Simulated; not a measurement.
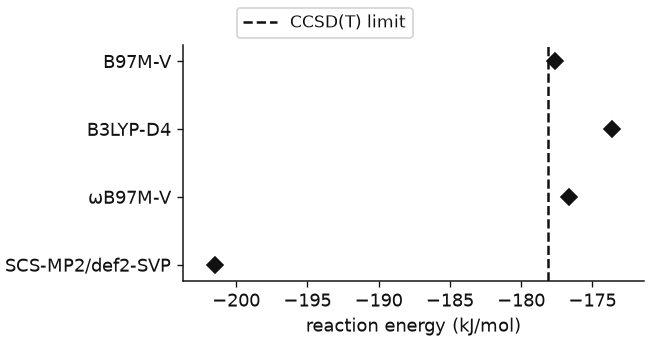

Electronic reaction energy of CH₂BClF₂ (FBC(F)Cl) + InH₃O ([OH][InH2]) → InBH₃OF (FB[O][InH2]) + CH₂ClF (FCCl) (SMILES in brackets) at several levels (functionals in def2-TZVPP unless a basis is named), isolated molecules at PBE0-D4 triple-zeta geometries, minima by their frequencies, no zero-point or thermal terms. The line is frozen-core CCSD(T) at the basis limit (MP2 extrapolated from triple and quadruple zeta, plus CCSD(T) less MP2 in a smaller set). The distance of SCS-MP2/def2-SVP to the limit includes basis error. Core potentials past Kr.

Question: Which level comes closest to the line (CCSD(T) limit), and which misses most?

Answer: Closest B97M-V (−177.6 kJ/mol), against −178.1 kJ/mol; farthest SCS-MP2/def2-SVP (−201.5 kJ/mol).

Question: Give the values.

Answer:
```csv
level,kJ/mol,less CCSD(T) limit
B97M-V,−177.6,0.5
B3LYP-D4,−173.6,4.5
ωB97M-V,−176.7,1.4
SCS-MP2/def2-SVP,−201.5,−23.4
CCSD(T) limit,−178.1,0.0
```

Note: outer-core shells are correlated without core-valence functions, which makes the correlated values less sure; spin-orbit coupling is left out, and with In it can shift these values; one conformer of each flexible molecule.
